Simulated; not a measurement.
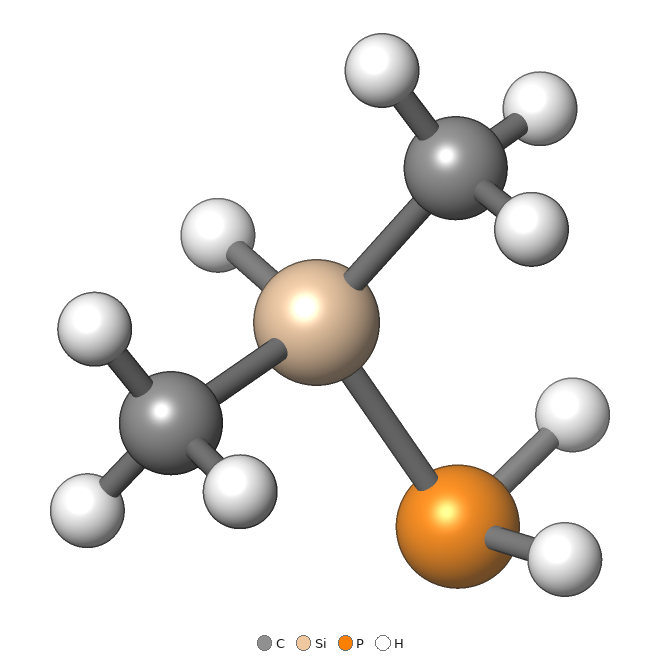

The computed structure is the end point of a PBE0-D4/def2-TZVP optimisation.

> Which formula does it have?

C2H9PSi, 13 atoms: 2 carbon, 9 hydrogen, 1 phosphorus and 1 silicon.

> What is the point group of this geometry?

C1.

> Describe its rings.

It has no ring.

> Count the bonded pairs by element.

6 C–H, 2 C–Si, 2 P–H, 1 P–Si, 1 Si–H.

More results for the same structure follow; atom numbers are the same in all pictures, views and colours differ.

### Geometry

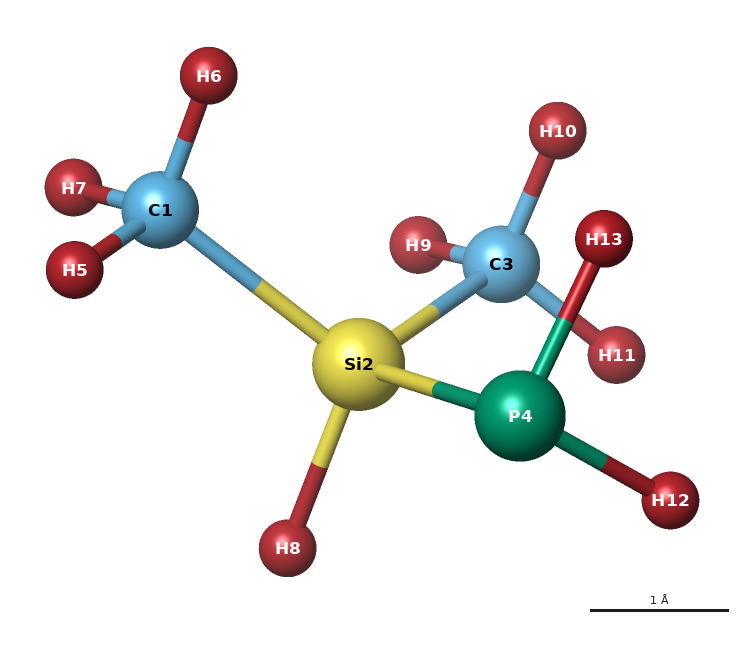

The atoms are numbered.

Which atoms are bonded, and how long are the bonds?

| bond | length (Å) | order |
| --- | --- | --- |
| C1–Si2 | 1.872 | single |
| C1–H5 | 1.092 | single |
| C1–H6 | 1.093 | single |
| C1–H7 | 1.093 | single |
| Si2–C3 | 1.872 | single |
| Si2–P4 | 2.261 | single |
| Si2–H8 | 1.492 | single |
| C3–H9 | 1.094 | single |
| C3–H10 | 1.093 | single |
| C3–H11 | 1.092 | single |
| P4–H12 | 1.421 | single |
| P4–H13 | 1.422 | single |

### Levels of theory compared

Program: an electronic-structure code.

Compare HOMO–LUMO gap (eV), dipole (D) at these levels: B3LYP-D4/def2-TZVPP; PBE-D4/def2-TZVPP; r2SCAN-D4/def2-TZVPP; ωB97M-V/def2-TZVPP.

```
               level  HOMO–LUMO gap (eV)  dipole (D)
 B3LYP-D4/def2-TZVPP                7.25        1.46
   PBE-D4/def2-TZVPP                5.75        1.51
r2SCAN-D4/def2-TZVPP                6.30        1.58
  ωB97M-V/def2-TZVPP               11.43        1.46
```

### Charges

The questions are on Mulliken charges. Level of theory: RKS ωB97M-V/def2-TZVPP.

List the Mulliken charges.

| atom | value (e) |
| --- | --- |
| C1 | −0.45 |
| Si2 | 0.31 |
| C3 | −0.43 |
| P4 | −0.21 |
| H5 | 0.13 |
| H6 | 0.12 |
| H7 | 0.12 |
| H8 | −0.04 |
| H9 | 0.12 |
| H10 | 0.12 |
| H11 | 0.12 |
| H12 | 0.05 |
| H13 | 0.05 |

### Vibrations

Harmonic vibrations computed with RKS PBE0-D4/def2-TZVP at a stationary point of the same level.

> How many vibrational modes are there, and where do they lie?

33 modes: 127, 154, 163, 166, 189, 217, 433, 571, 601, 636, 664, 711, 775, 797, 859, 886, 900, 1088, 1271, 1278, 1443, 1445, 1452, 1457, 2190, 2396, 2408, 3046, 3048, 3127, 3130, 3138, 3139 cm⁻¹.

Mulliken values depend strongly on the basis set and can even reverse the polarity of a bond.

Wall-clock times with 13 atoms in the input: PBE-D4/def2-TZVPP single point, 1.3 s; r2SCAN-D4/def2-TZVPP single point, 2 s; B3LYP-D4/def2-TZVPP single point, 2.4 s; wB97M-V/def2-TZVPP single point, 4.7 s; PBE0-D4/def2-TZVP relaxation, 9.5 s; PBE0-D4/def2-TZVP vibrational analysis, 74 s. They ran on 4 threads of AMD EPYC 9R45. Launch command: `dft run in.yaml --threads 4 --pin off --events-out ev --progress --plain --max-ram 10444MiB`. Each time covers all that its run computed. The hosts were shared, and the program was a development build.
